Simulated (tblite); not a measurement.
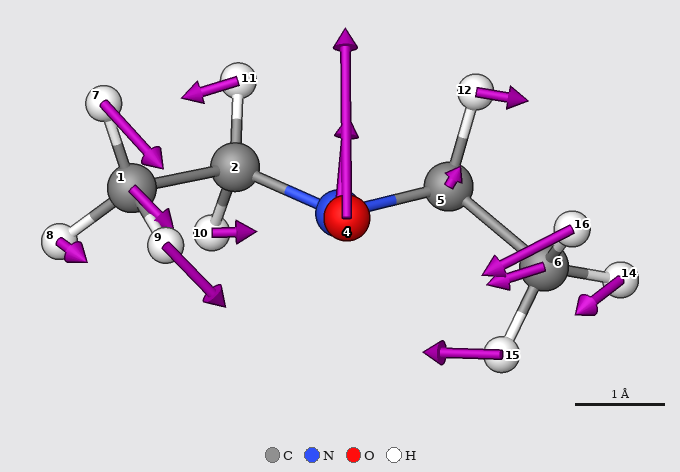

This is a relaxation of C4H10NO (multiplicity 2). The starting structure is drawn; purple arrows show the displacements, at their true length. The two geometries are superimposed by the best rigid fit.

The picture is a ball-and-stick view, seen from a free direction.

These are results of GFN2-xTB geometry optimisation, gas phase (tblite), not measurements. 

**Which element moves most?**

Oxygen: up to 2.27 Å, against 1.17 Å for hydrogen.

**Describe the change and its energy.**

The energy falls by 77.1 kJ/mol in 186 geometry steps. The atom that moves furthest after the best rigid fit is the O atom (2.27 Å). By element the largest moves are O 2.27 Å, H 1.17 Å, N 1.14 Å, C 0.70 Å. Some distances before and after: C–H 1.160 → 1.092 Å, C–N 1.410 → 1.442 Å, C–H 1.115 → 1.087 Å, C–H 1.068 → 1.087 Å. Bond angles that change, for instance: N–C–H 119.1° → 107.7°, C–C–H 101.3° → 111.0°, C–C–H 116.5° → 108.5°. Among other motions, groups turn about C–C by about 50°, C–C by about 30°.

The GFN2-xTB geometry optimisation behind this (16 atoms in its input) needed 0.95 s of wall time on one thread of Arm Neoverse V1, with a peak memory of 0.18 GiB. The host was shared with other jobs, which can slow a run.
